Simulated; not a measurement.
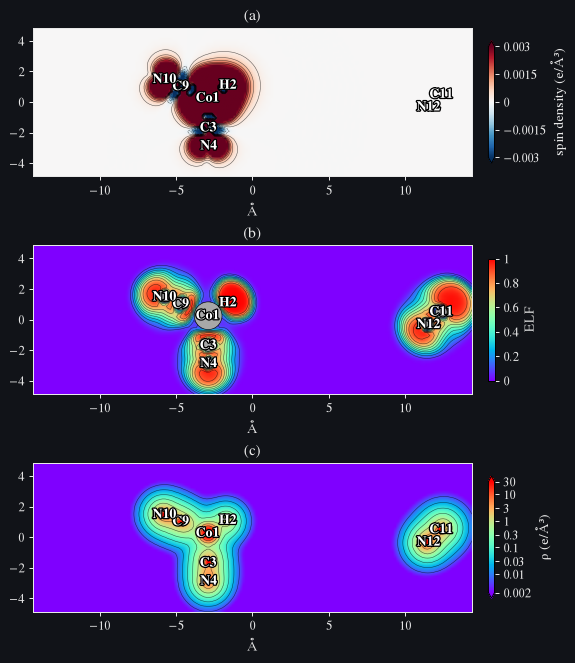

The picture shows: C4HCoN4···CN (charge −3, triplet). (a) spin density; (b) ELF; (c) electron density on the plane of atoms H2, Co1 and C9. Grey discs cover the atomic cores in the ELF map.

Geometry: PBE-D4/def2-SVP, loosely relaxed; the highest occupied orbital lies above zero, a sign that basis and functional describe the outermost electron poorly.

All numbers below come from UKS PBE0-D4/def2-TZVPD.

Input file:

```
crystal:
  periodic: [false, false, false]
  atoms:
    - {symbol: Co, position_ang: [-0.012146, 2.284467, -0.245902]}
    - {symbol: H, position_ang: [-0.005410, 1.175745, 0.797277]}
    - {symbol: C, position_ang: [-0.011451, 1.953949, -2.164231]}
    - {symbol: N, position_ang: [-0.011013, 1.750428, -3.332144]}
    - {symbol: C, position_ang: [1.863139, 2.095716, -0.052227]}
    - {symbol: N, position_ang: [3.031538, 1.957407, 0.098930]}
    - {symbol: C, position_ang: [-1.885000, 2.074997, -0.050019]}
    - {symbol: N, position_ang: [-3.051619, 1.923785, 0.102515]}
    - {symbol: C, position_ang: [-0.022375, 4.180723, 0.197729]}
    - {symbol: N, position_ang: [-0.028590, 5.333448, 0.475287]}
    - {symbol: C, position_ang: [0.069699, -12.719478, 2.565248]}
    - {symbol: N, position_ang: [0.063228, -12.011198, 1.607547]}
basis:
  gaussian: {orbitals: def2-TZVPD}
total_charge: -3
magnetization: {spin_polarized: true, initial_magnetization: 2}
hamiltonian: {xc: pbe0, dispersion: d4}
scf: {omitted_lower_state_checks: [starts]}
output: {orbitals: {seedname: orbitals}}
```

Run with:

```sh
dft run in.yaml --threads 6 --pin off --events-out ev --progress --plain --max-ram 7833MiB
```

Interpret the plot.

The plane passes through Co, H, C and N nuclei. C–N (1.19 Å): ρ at the midpoint is about 3.5 e/Å³; the ELF peaks at about 0.90 between the atoms; a multiple bond. Co–H (1.52 Å): ρ is about 1.3 e/Å³ halfway; the ELF climbs to about 1 towards the hydrogen. C–Co (1.95 Å): the density is about 0.75 e/Å³ at the midpoint; the ELF peaks at about 0.95 in the valence shell of C, 0.7 Å from its nucleus, and is about 0.35 at the midpoint. The ELF also peaks beside N10, away from the bonds: non-bonding electrons, paired or unpaired. The unpaired spin (2 electrons) lies mostly on Co1 (about 1.7) and H2 (about 0.1), in electrons by Hirshfeld's partition.

The PBE0-D4/def2-TZVPD single point behind this (12 atoms in its input) took 2.3 min of wall time on 6 threads of Intel Xeon at 2.7 GHz. The host was shared with other jobs. The program was a development build.
